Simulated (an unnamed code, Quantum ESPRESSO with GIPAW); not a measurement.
# What ³¹P NMR sees of each atom in CaAl₆P₈O₃₀ glass

The model of aluminophosphate glass has 45 atoms (CaAl₆P₈O₃₀). It was melted and quenched by classical molecular dynamics and then relaxed with PBE. Each point is one P atom, with its shielding from a GIPAW calculation (PBE, Quantum ESPRESSO), turned into a shift against 85 % H₃PO₄ in water by a line through measured crystals, and the mean angle at its bridging oxygens. Qⁿ stands for a tetrahedron with n bridging oxygens.

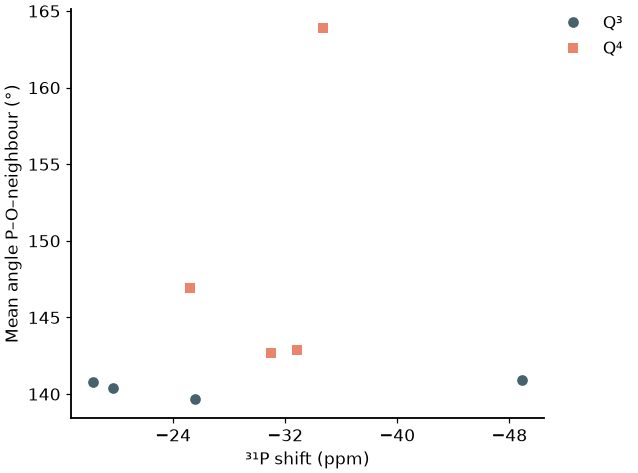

Q³ averages −28.1 ppm and Q⁴ −30.9 ppm. They overlap on this axis, so a line's position alone doesn't always tell them apart. Within each kind the angle alone explains little of the spread here (correlation −0.14): bond lengths and farther neighbours count as well. Real glasses cool far more slowly; the model shows how kinds of atom differ, and its counts of them shouldn't be taken over.

Wall times in the study that this comes from, which may hold more runs than are used here (PBE, CaAl6P8O30, 45 atoms), on shared hosts:

| program | run | k-mesh | cutoff | hardware | wall time |
| --- | --- | --- | --- | --- | --- |
| unnamed code | cell relaxation | 2×2×2 | 420 eV | 4 threads of Arm Neoverse V2 | 4.1 min |
| unnamed code | SCF and fields at the nuclei | 2×2×2 | 420 eV | 4 threads of Arm Neoverse V2 | 29 s |

Each time is that of one step. Some steps read the files of earlier runs, which need not all be listed here.

[This study's Quantum ESPRESSO runs used a patched development version (8.0dev).]
